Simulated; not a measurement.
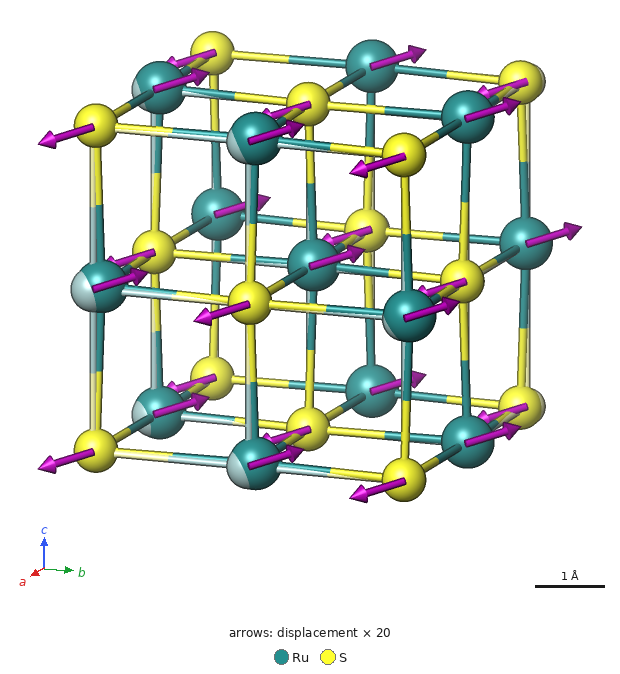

A crystal of RuS (built on the rocksalt type), drawn pale, and a changed version of it, drawn solid. The purple arrows show how the atoms are displaced (without the part that the change of the cell carries along), magnified 20 times. Besides, the cell is strained by +0.8 % along [1 1 1], −0.2 % along [1 2 −3], −2.3 % roughly along [3 −2 0] (volume −1.8 %). A ball-and-stick model of the conventional cell (4 times the calculation's cell), seen slightly off an axis. Lengths and directions refer to the drawn axes.

Computed with DFT r2SCAN, scalar-relativistic, plane waves, PAW. Set-up: plane-wave cutoff 500 eV; k-point mesh 12 × 12 × 12; occupations gaussian; smearing width 0.05 eV; no spin polarisation.

### Describe the displacements and the computed response.

Atoms are displaced by 0.05 Å relative to the cell: Ru 0.05 Å along [−3 3 1], S 0.05 Å along [3 −3 −1]. No relaxation follows. It lowers the energy by 24.1 meV per atom. Pressure: 0.1 GPa before, 3.6 GPa after. The principal stresses (compression positive) are 6.3 GPa roughly along [3 2 1], 2.7 GPa along [2 −3 0], 1.7 GPa roughly along c. The largest forces, 0.96 eV/Å, act on Ru and S; on the Ru atom it points along [−3 3 1]. The forces point along the displacements, not back (cosine 1.00). Some distances before and after: Ru–S 2.449 → 2.358 to 2.498 Å. The space group (tolerance 0.01 Å) goes from Fm-3m (No. 225) to P1 (No. 1).

Of two timed runs behind this (r2SCAN single point; inputs of 2 atoms), the shorter took 2.4 s of wall time and the longer 38 s, on 2 threads of Arm Neoverse V2. Launch command: `dft run input.yaml --threads 2 --pin off --max-ram 2662MiB --backend cpu --events-out ev --progress --plain --runs-dir out`. The hosts were shared, so the times are rough. The program was a development build.
